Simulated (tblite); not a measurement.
**Molecular dynamics, with input and output: C4H6N2 (part 1 of 2)**

- system: C4H6N2
- method: GFN2-xTB Langevin dynamics, gas phase (tblite 0.8.0)

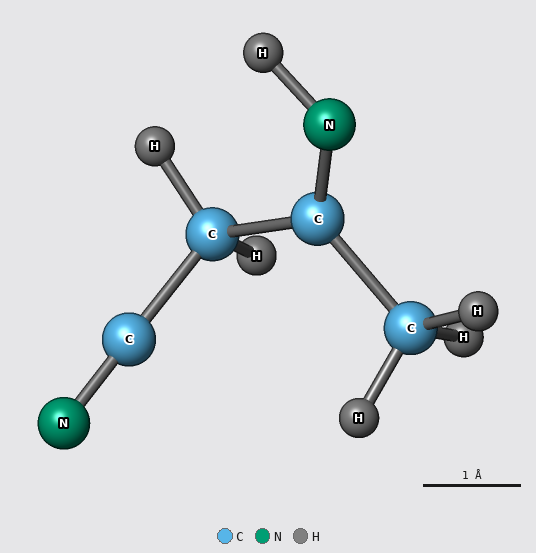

The input geometry (ball-and-stick view, seen at a tilt). Bond lengths as drawn: C–C 1.44 to 1.53 Å, C–H 1.09 Å, C–N 1.14 to 1.25 Å and H–N 1.02 Å.

### Key numbers

```csv
quantity,value
outcome,finished
mean temperature over the second half,536 K
trajectory,"41 frames kept, 1000 fs"
hardware,"1 CPU thread, shared host"
wall time,23 s
peak memory,0.18 GiB
```

### The input
```
{"job": {"kind": "md", "xc": "GFN2-xTB", "basis": "xTB", "temperature": 600, "steps": 2000, "every": 50}, "charge": 0, "multiplicity": 1}
C      1.483218     0.114756    -0.075022
C      0.082177     0.471570    -0.446326
N     -0.154214     1.573116    -0.990746
C     -0.963470    -0.591029    -0.105354
C     -1.069863    -0.724668     1.323363
N     -1.137376    -0.809714     2.461335
H      1.805828    -0.766530    -0.628157
H      2.145009     0.944632    -0.303067
H      1.537461    -0.117240     0.988002
H     -1.124726     1.776216    -1.217168
H     -0.659790    -1.554695    -0.524099
H     -1.943055    -0.317099    -0.508788
```

The first line tells a small driver script what to run in tblite; the rest is the geometry in Å.

Run as:
```bash
OMP_NUM_THREADS=1 python <driver script> task.json out
```

### The program's output
```
t/fs     T/K      E/eV
    0.0   523.0   -473.49648
   25.0   276.6   -472.89549
   50.0   712.2   -473.02587
   75.0   557.5   -472.61925
  100.0   544.5   -472.62930
  125.0   700.4   -472.89295
  150.0   585.8   -472.80349
  175.0   589.7   -472.77635
  200.0   568.5   -472.96737
  225.0   504.5   -473.05640
  250.0   489.2   -472.86758
  275.0   583.0   -472.84602
  300.0   466.2   -472.41616
  325.0   749.7   -472.71855
  350.0   799.9   -472.87347
  375.0   508.4   -472.74259
  400.0   701.1   -472.68675
  425.0   602.6   -472.61305
  450.0   837.7   -472.67871
  475.0   663.2   -472.35111
  500.0   852.8   -472.63469
  525.0   844.8   -472.82077
  550.0   523.0   -472.50750
  575.0   580.2   -472.34168
  600.0   825.9   -473.05596
  625.0   530.7   -472.63053
  650.0   524.4   -472.68057
  675.0   458.7   -472.84613
  700.0   435.0   -472.75824
  725.0   697.0   -472.92228
  750.0   376.0   -472.72139
  775.0   570.7   -473.03933
  800.0   454.7   -472.72707
  825.0   570.8   -473.09413
  850.0   409.8   -473.01795
  875.0   499.0   -473.07113
  900.0   430.1   -472.92758
  925.0   449.5   -472.79426
  950.0   421.8   -472.94404
  975.0   342.6   -472.94682
 1000.0   451.5   -472.89297
```

### Trajectory as extended XYZ (Å, eV, eV/Å), 41 frames, from step=0 to step=40
```
12
Properties=species:S:1:pos:R:3:forces:R:3 step=0 time_fs=0.0 energy=-473.49648 temperature=523.0
C     1.4832    0.1148   -0.0750   -0.0019  -0.0035  -0.0007
C     0.0822    0.4716   -0.4463    0.0016   0.0002   0.0015
N    -0.1542    1.5731   -0.9907    0.0031  -0.0024  -0.0010
C    -0.9635   -0.5910   -0.1054   -0.0021   0.0010   0.0015
C    -1.0699   -0.7247    1.3234    0.0046  -0.0076  -0.0014
N    -1.1374   -0.8097    2.4613   -0.0007   0.0023   0.0074
H     1.8058   -0.7665   -0.6282    0.0006   0.0016  -0.0020
H     2.1450    0.9446   -0.3031   -0.0060  -0.0040   0.0006
H     1.5375   -0.1172    0.9880   -0.0049   0.0051  -0.0013
H    -1.1247    1.7762   -1.2172    0.0010  -0.0030   0.0012
H    -0.6598   -1.5547   -0.5241    0.0064   0.0043  -0.0019
H    -1.9431   -0.3171   -0.5088   -0.0017   0.0059  -0.0039
12
Properties=species:S:1:pos:R:3:forces:R:3 step=1 time_fs=25.0 energy=-472.89549 temperature=276.6
C     1.4178    0.1378   -0.0488   -0.0313   0.5801  -3.0025
C     0.0268    0.5290   -0.4199   -0.5150  -0.2426  -1.4370
N    -0.1084    1.5963   -1.0704   -0.4539   0.0498   0.2103
C    -1.0429   -0.4984   -0.0845   -1.6047  -0.1494   1.0364
C    -1.0281   -0.7337    1.3664   -0.0754   0.0511  -1.1317
N    -1.0862   -0.8588    2.4987    0.1037  -0.0516   0.2594
H     1.9867   -0.6142   -0.6305   -0.8758   0.3807   0.0704
H     1.9198    1.0603   -0.0782    1.2195   1.2580  -0.6302
H     1.4419   -0.0773    0.9175   -0.0377  -1.6933   4.2741
H    -1.0483    1.9089   -1.3527    0.3933  -0.3755   0.2672
H    -0.8223   -1.4302   -0.6225    0.0108   0.1518   0.1828
H    -2.1667   -0.2431   -0.2780    1.8665   0.0409  -0.0992
12
Properties=species:S:1:pos:R:3:forces:R:3 step=2 time_fs=50.0 energy=-473.02587 temperature=712.2
C     1.3297    0.1066    0.0872    0.6339   1.6689   1.0934
C     0.0076    0.7022   -0.3779   -0.0465  -1.7525   0.1423
N    -0.1355    1.7092   -1.0729    2.2457   0.8070  -0.1618
C    -1.1595   -0.2355   -0.0142   -1.2219   0.2323   0.0997
C    -1.0980   -0.5583    1.3878   -0.4425   0.2804  -1.4123
N    -1.0654   -0.9557    2.4476    0.0995  -0.3049   1.5914
H     1.5582   -0.7101   -0.5788    0.0348  -0.3215   0.1228
H     2.2300    0.8035    0.1054   -1.3316  -0.5045  -0.4843
H     1.2427   -0.1968    1.1616   -0.0864  -0.1841  -1.0394
H    -0.9580    2.0072   -1.5223   -1.3028   0.0632  -0.0543
H    -1.1551   -1.2550   -0.4741    0.1651   0.9040  -0.2375
H    -2.1505    0.3046   -0.2576    1.2529  -0.8883   0.3399
12
Properties=species:S:1:pos:R:3:forces:R:3 step=3 time_fs=75.0 energy=-472.61925 temperature=557.5
C     1.1547    0.1959    0.1116    2.1278  -0.7047   2.2962
C    -0.0255    0.8259   -0.3208   -3.7267   0.6524  -0.0969
N    -0.1242    1.7985   -1.0921   -0.2290   2.1512   0.3790
C    -1.3348    0.0831    0.1149    0.4885  -1.1940  -1.0371
C    -1.3406   -0.5477    1.3845   -0.0815   2.0097  -2.2718
N    -1.1106   -1.0372    2.3650    0.3831  -1.6991   3.3130
H     1.1916   -0.7325   -0.4384    0.3869  -0.7194   0.5793
H     2.0274    0.7741   -0.1484    0.3251   0.1866  -0.0582
H     1.1362    0.1070    1.3098    0.0188  -0.2961  -2.6154
H    -1.0114    2.3830   -1.0894    1.0474  -1.4715  -0.5123
H    -1.3465   -0.8601   -0.5233   -0.2377   1.1091  -0.0595
H    -2.1696    0.7260   -0.1046   -0.5027  -0.0241   0.0836
12
Properties=species:S:1:pos:R:3:forces:R:3 step=4 time_fs=100.0 energy=-472.62930 temperature=544.5
C     1.0099    0.2305    0.1456    0.2454  -0.5077   0.0791
C    -0.2187    0.8727   -0.3782   -1.5134   1.3236   0.1623
N    -0.0291    1.9619   -1.0044    1.6366  -2.5990   1.0448
C    -1.6455    0.2955    0.0846    3.3432  -1.8958  -0.0056
C    -1.2929   -0.4678    1.3294   -1.6443  -0.1382  -0.4474
N    -1.2559   -1.0246    2.3389    0.3661   0.6489  -1.2106
H     1.0541   -0.8597   -0.1304   -0.1778   0.9983   0.8137
H     1.7246    0.7457   -0.4582    1.1413   0.0753  -0.1604
H     1.2489    0.4794    1.2112   -0.5189  -0.6953  -0.8465
H    -0.6857    2.3541   -1.5896   -2.0889   1.1474  -0.7679
H    -2.1268   -0.2860   -0.7436    0.4499   0.2451   0.9824
H    -2.2159    1.1076    0.3880   -1.2391   1.3975   0.3561
12
Properties=species:S:1:pos:R:3:forces:R:3 step=5 time_fs=125.0 energy=-472.89295 temperature=700.4
C     0.7869    0.0706    0.1065    0.1427  -0.6909  -2.7248
C    -0.3009    0.9950   -0.3158   -0.7040   0.5809  -0.0567
N    -0.1421    2.0063   -1.0366   -0.0180   1.0864   0.0897
C    -1.6820    0.6248    0.2681    0.6865  -1.1639  -0.4635
C    -1.5410   -0.3580    1.3136    0.6001  -0.7496   0.8552
N    -1.2082   -1.0542    2.1767   -0.8383   0.8236  -1.1034
H     0.5124   -1.0219    0.0884    0.3870   1.2068  -0.3468
H     1.7442    0.3239   -0.3876   -0.6201  -0.4698  -0.0586
H     0.8747    0.3543    1.0794    0.6025   0.4129   3.0329
H    -0.8853    2.7658   -1.1133    0.8392  -1.6463   0.0960
H    -2.1180    0.2597   -0.6753   -0.6110  -0.2673   0.5967
H    -2.2250    1.4444    0.6710   -0.4667   0.8771   0.0833
12
Properties=species:S:1:pos:R:3:forces:R:3 step=6 time_fs=150.0 energy=-472.80349 temperature=585.8
C     0.6606   -0.0458   -0.0106   -1.1598   0.8530  -0.9012
C    -0.4011    1.0610   -0.2386    0.9277  -1.9858   0.6560
N    -0.0902    1.9628   -1.0225    1.9929  -1.4889   0.3376
C    -1.7645    0.7601    0.4382    0.0926   2.9702  -0.0205
C    -1.6305   -0.2043    1.4192    0.8182  -2.0155   0.6648
N    -1.2497   -1.0747    2.0598   -0.4745  -0.0982   0.6339
H     0.1417   -0.9838   -0.0500   -0.3115  -0.5806  -0.6837
H     1.4057    0.0452   -0.7918    0.0623  -0.0141   0.0994
H     1.1003   -0.1330    0.9425    0.6308   0.7560   1.1414
H    -0.7024    2.5579   -1.4472   -2.1233   2.0548  -0.7061
H    -2.5045    0.5291   -0.3014   -0.4654  -0.1084  -0.3977
H    -2.0634    1.6830    1.0179    0.0100  -0.3423  -0.8238
12
Properties=species:S:1:pos:R:3:forces:R:3 step=7 time_fs=175.0 energy=-472.77635 temperature=589.7
C     0.5713   -0.1505   -0.0628   -3.2495  -2.2249   1.8906
C    -0.4696    0.9466   -0.2321    1.4660   1.8365  -0.2385
N    -0.0116    1.9651   -0.8621   -2.0266   0.2930   0.2617
C    -1.8069    0.9426    0.5507    0.3358   1.3839  -0.7017
C    -1.6268   -0.1092    1.4677   -0.3141  -0.5599   1.1522
N    -1.4112   -1.0314    2.1098   -0.1606   0.0143   0.2029
H     0.1470   -1.1722   -0.3848    0.4782   1.4297  -0.0013
H     1.3911    0.1062   -0.6272    1.7569   0.3983  -0.8440
H     0.7623   -0.3914    1.0408    0.1268   0.8737  -1.4446
H    -0.6665    2.8290   -0.9687    1.1405  -1.7995   0.3198
H    -2.6413    0.6438   -0.0903    0.0075   0.2053  -0.2231
H    -2.0326    2.0116    0.9577    0.4392  -1.8504  -0.3740
12
Properties=species:S:1:pos:R:3:forces:R:3 step=8 time_fs=200.0 energy=-472.96737 temperature=568.5
C     0.4182   -0.1977   -0.1839    0.9706  -1.8047   0.8639
C    -0.3580    1.0256   -0.1873   -0.4156   0.5842  -0.2667
N     0.0092    2.1201   -0.7052    1.2331  -2.3311   0.0173
C    -1.6736    0.9179    0.5426   -1.5159   0.7262   1.8891
C    -1.7500   -0.1261    1.6117    0.7685   1.7807  -1.7046
N    -1.6078   -1.0026    2.3238   -0.2891  -0.4216   0.5881
H    -0.1062   -1.0898   -0.5992    0.2279   0.8328  -0.1343
H     1.3989   -0.0586   -0.6737   -0.5369  -0.1957   0.3909
H     0.5116   -0.5161    0.9135    0.4256   0.5274  -1.3094
H    -0.6439    2.8116   -0.5185   -1.2745   2.0298   0.0603
H    -2.5282    0.6678   -0.1024    0.3082   0.0926  -0.2772
H    -1.8963    1.9974    0.9351    0.0982  -1.8207  -0.1175
12
Properties=species:S:1:pos:R:3:forces:R:3 step=9 time_fs=225.0 energy=-473.05640 temperature=504.5
C     0.4281   -0.2148   -0.3557    0.0357   0.5315  -1.1642
C    -0.3517    1.0391    0.0065    0.7551  -2.1161  -1.4561
N     0.1212    2.0587   -0.5241   -0.8607   1.9713   0.3599
C    -1.7099    0.8730    0.6400    0.1750   0.5427  -0.0488
C    -1.7279   -0.1978    1.5799   -0.5762  -0.2692   1.0184
N    -1.8245   -0.9445    2.4461    0.2414   0.1000  -0.5611
H    -0.1818   -0.8411   -0.9773   -0.8523  -0.1351  -0.6706
H     1.2850    0.0543   -1.0278   -0.5026  -0.0968   1.1348
H     0.6579   -0.9093    0.4079    0.7068  -0.0338   1.2274
H    -0.4949    2.8925   -0.3938    0.7369  -0.3449  -0.2054
H    -2.5356    0.8028   -0.0761    0.2987  -0.4399  -0.2972
H    -1.9091    1.8184    1.1321   -0.1577   0.2903   0.6631
12
Properties=species:S:1:pos:R:3:forces:R:3 step=10 time_fs=250.0 energy=-472.86758 temperature=489.2
C     0.4789   -0.1985   -0.4542   -1.4129  -1.4324  -0.4219
C    -0.3644    1.0083   -0.1211    1.8725   0.2429   0.3615
N     0.2402    2.1297   -0.2462   -1.0665  -2.0290  -0.0544
C    -1.6655    0.7671    0.6625   -0.2264   1.2387  -2.0528
C    -1.8064   -0.1834    1.6829    0.2815  -1.7401   1.2993
N    -1.9243   -0.9861    2.5024    0.1214   0.8572  -0.7612
H     0.0594   -1.1734   -0.8400   -0.6980   1.1598   0.5696
H     1.2481   -0.0578   -1.1657    0.9169   0.9832  -0.3144
H     0.8553   -0.4371    0.5162    0.7181  -0.3309   0.6029
H    -0.2112    2.8891    0.2199   -0.3680   0.8065   0.1011
H    -2.4143    0.5856   -0.1221   -0.0572  -0.5619  -0.1016
H    -1.9873    1.7309    1.0075   -0.0814   0.8060   0.7718
12
Properties=species:S:1:pos:R:3:forces:R:3 step=11 time_fs=275.0 energy=-472.84602 temperature=583.0
C     0.4399   -0.1872   -0.4669   -0.1289  -2.3485   0.9858
C    -0.2952    0.9761    0.1630    0.2547  -1.6306  -1.2473
N     0.2782    2.0660    0.0170   -1.5339   2.2317   0.4538
C    -1.7438    0.7011    0.5973    0.3159   0.7743  -1.5402
C    -1.7945   -0.2083    1.6761   -0.9594  -1.1283   0.4759
N    -1.9999   -0.9761    2.5049    0.4511   0.4192  -0.2344
H    -0.2580   -1.0486   -0.6839    0.5605   0.6823   0.6798
H     0.8129    0.0473   -1.4402    0.4030   0.6958  -0.3633
H     1.3294   -0.6110    0.1259   -1.4050   0.8036  -0.5813
H    -0.4006    2.8507    0.2299    1.3209  -0.4173   0.0853
H    -2.3134    0.4367   -0.3213    0.4946  -1.0157   0.3442
H    -2.3179    1.5896    0.8012    0.2264   0.9335   0.9417
12
Properties=species:S:1:pos:R:3:forces:R:3 step=12 time_fs=300.0 energy=-472.41616 temperature=466.2
C     0.3164   -0.2193   -0.4926    2.6634  -1.1903  -1.9021
C    -0.3038    0.9490    0.1833    1.7654  -1.7814  -1.0890
N     0.3262    2.0166    0.2483    0.2906   0.0418   0.7478
C    -1.6824    0.5994    0.5830   -3.0647   1.7178  -2.0289
C    -1.9748   -0.3224    1.6254    0.9493   1.2114  -1.2444
N    -1.9748   -0.9686    2.5532   -0.3943  -1.2732   1.4520
H    -0.2364   -1.0687   -0.2658   -1.1032  -1.6636   0.6989
H     0.3343   -0.2763   -1.6235   -0.1393   0.9268   0.9667
H     1.4110   -0.5499   -0.2518   -1.6538   1.3728   0.0347
H    -0.0979    2.5767    0.9517   -0.3507   1.6056   0.2612
H    -2.1754    0.3464   -0.4277    0.6009  -0.7326   1.0829
H    -2.2786    1.5458    0.6841    0.4365  -0.2350   1.0203
12
Properties=species:S:1:pos:R:3:forces:R:3 step=13 time_fs=325.0 energy=-472.71855 temperature=749.7
C     0.2805   -0.3155   -0.5442    0.5524  -0.3316  -1.0369
C    -0.4098    0.8106    0.1811    0.3628   0.4196  -0.5869
N     0.3168    1.7975    0.4592   -0.6106   1.1317  -0.4025
C    -1.9085    0.6990    0.5297   -0.0565   1.5631   0.0628
C    -1.8086   -0.2370    1.6146   -2.6109  -2.5729   2.5853
N    -2.0512   -1.0235    2.4585    1.4086   2.5315  -2.6162
H    -0.0482   -1.3371   -0.3464   -0.1998   0.3013   0.3039
H     0.1917   -0.1699   -1.6416   -0.7119   0.1197   0.4197
H     1.3858   -0.2885   -0.5057   -0.5228   0.2199   0.8977
H    -0.1597    2.7044    0.6915    0.4530  -1.2046   0.3138
H    -2.6171    0.4355   -0.2637    0.5717  -0.8244  -0.0424
H    -2.4154    1.7083    0.8436    1.3642  -1.3533   0.1018
12
Properties=species:S:1:pos:R:3:forces:R:3 step=14 time_fs=350.0 energy=-472.87347 temperature=799.9
C     0.1729   -0.2989   -0.5392    0.9290  -1.3493  -0.8251
C    -0.4807    0.7903    0.2345    0.5595   0.0864   0.0520
N     0.2593    1.6988    0.7161   -1.0875  -0.3451  -0.0412
C    -1.9798    0.6168    0.4773   -0.0412   1.0493   0.0122
C    -2.0730   -0.1929    1.6497    0.2345  -3.5250   1.5544
N    -1.9943   -1.1275    2.3581   -0.3873   3.0905  -1.6151
H    -0.0468   -1.3654   -0.2590   -0.4178   1.2151   0.0645
H     0.1569   -0.2742   -1.6398   -1.1123   0.3621   0.2243
H     1.2391   -0.2114   -0.4413    0.7358   0.2267   0.7491
H    -0.2270    2.3888    1.3092    0.2706  -0.2524  -0.3642
H    -2.5199    0.1863   -0.3368    0.0700  -1.2789  -0.7652
H    -2.5202    1.5582    0.4819    0.2467   0.7207   0.9542
12
Properties=species:S:1:pos:R:3:forces:R:3 step=15 time_fs=375.0 energy=-472.74259 temperature=508.4
C     0.0552   -0.2668   -0.5357    1.3379  -0.7085  -0.3836
C    -0.4758    0.7629    0.3940   -0.6338   0.6535  -0.1548
N     0.2106    1.6161    1.0082    0.0299  -0.7520   0.4916
C    -2.0155    0.6023    0.4977    0.5147  -0.2004  -0.4046
C    -2.1105   -0.3123    1.5624   -0.6149   3.0559  -2.9315
N    -1.9613   -1.0533    2.3711    0.4066  -3.8187   4.2200
H    -0.2595   -1.2892   -0.2468   -0.2885   0.7206  -0.1346
H    -0.1531   -0.0808   -1.5801   -0.8960   0.0976  -0.1655
H     1.1433   -0.3412   -0.5992    0.2091   0.3887   0.7307
H    -0.2022    2.1214    1.8118   -0.0475  -0.0978  -1.0289
H    -2.4946    0.1829   -0.3484    0.2161  -1.3075  -1.4570
H    -2.6428    1.4414    0.5270   -0.2335   1.9685   1.2183
12
Properties=species:S:1:pos:R:3:forces:R:3 step=16 time_fs=400.0 energy=-472.68675 temperature=701.1
C     0.1977   -0.2324   -0.4821    1.3049   0.0656  -1.9716
C    -0.4451    0.7013    0.4326    0.1020   0.2240   0.5451
N     0.2960    1.3972    1.1603    0.3421   0.6798  -0.5798
C    -1.9488    0.6595    0.5965   -0.6495  -0.4453  -0.7904
C    -2.0316   -0.3982    1.5539   -0.8837   0.1436   0.6664
N    -2.1618   -1.0876    2.4565    0.1915  -0.3942  -0.1145
H     0.0674   -1.2893   -0.3011   -0.3244  -0.0834   0.0837
H    -0.1989    0.0558   -1.4760    0.0075  -0.6003   0.1839
H     1.3070   -0.0354   -0.5796   -1.1130  -0.1530   0.5472
H    -0.1780    2.1633    1.5965   -0.1751   0.3313   0.9492
H    -2.6958    0.5828   -0.1942    0.7520  -1.3558  -1.1890
H    -2.4545    1.5183    0.9522    0.4457   1.5876   1.6698
12
Properties=species:S:1:pos:R:3:forces:R:3 step=17 time_fs=425.0 energy=-472.61305 temperature=602.6
C     0.3150   -0.2908   -0.5115   -0.4560  -1.3480  -0.5911
C    -0.3422    0.5589    0.4645   -0.5492   1.3838   1.8454
N     0.3270    1.2013    1.3296   -0.8081  -0.1679   0.4263
C    -1.8891    0.6113    0.6036   -0.0171  -3.4730  -0.2154
C    -2.3346   -0.2685    1.7370    0.6407  -2.3004   1.3303
N    -2.4471   -1.0988    2.5738    0.1887   3.4651  -3.2269
H     0.0179   -1.2985   -0.1742    0.1424  -0.0303  -0.3107
H    -0.0329   -0.1900   -1.5408   -0.0597   0.1873   0.1281
H     1.3891   -0.2543   -0.4796    0.2906   0.3554   0.1189
H    -0.2746    1.5977    2.0993    0.8900  -0.1580  -0.9495
H    -2.4643    0.4677   -0.3232    0.2858  -1.5525  -0.1774
H    -2.1833    1.5729    0.6653   -0.5481   3.6384   1.6219
12
Properties=species:S:1:pos:R:3:forces:R:3 step=18 time_fs=450.0 energy=-472.67871 temperature=837.7
C     0.2600   -0.3968   -0.3809    0.8794  -1.3512  -0.4223
C    -0.3143    0.3857    0.7145   -0.0815   2.2141  -1.6574
N     0.4694    1.1429    1.3354   -0.1639  -0.7006   0.5561
C    -1.8464    0.4617    0.6276    1.7002  -1.7624  -1.2648
C    -2.2346   -0.1700    1.7960   -2.5724  -2.0038   1.4439
N    -2.7993   -0.8538    2.5322    0.8211   0.5466   0.2430
H    -0.0419   -1.4299   -0.3185   -0.3232  -0.5656   0.1986
H    -0.0209   -0.1083   -1.3941    0.0063   0.4954   0.2420
H     1.3406   -0.4150   -0.2618    0.1179   0.2561  -0.2436
H     0.0648    1.7086    2.0621   -0.1624   0.4329   0.2615
H    -2.2000   -0.0985   -0.2618    0.3219  -0.6438   0.3821
H    -2.3643    1.3208    0.4372   -0.5434   3.0824   0.2608
12
Properties=species:S:1:pos:R:3:forces:R:3 step=19 time_fs=475.0 energy=-472.35111 temperature=663.2
C     0.3906   -0.6291   -0.3017    1.6884  -2.3149   3.1922
C    -0.1090    0.4204    0.6595   -1.5629  -1.1479   1.2921
N     0.6288    1.1338    1.4116   -1.4852   0.4643  -1.9679
C    -1.7202    0.3009    0.7484   -0.4235   1.4116  -1.5188
C    -2.4807   -0.3142    1.8274    2.3712   0.5315  -1.7343
N    -2.9592   -0.6379    2.7993   -1.0131  -0.7179   1.3021
H    -0.1179   -1.6777   -0.2873    0.4647   1.8300   0.6031
H     0.3246   -0.3756   -1.3011    0.1641   1.0367  -1.6984
H     1.4798   -0.8126    0.0555   -1.4916   0.2457  -1.0799
H     0.1477    1.9921    1.7706    0.4560  -1.2874   0.3765
H    -2.0836    0.0323   -0.2910    0.3769  -0.4883   1.1362
H    -2.1640    1.3084    0.8283    0.4550   0.4366   0.0970
```

Hardware used: one thread of Intel Xeon at 2.5 GHz. The machine was shared with other jobs.
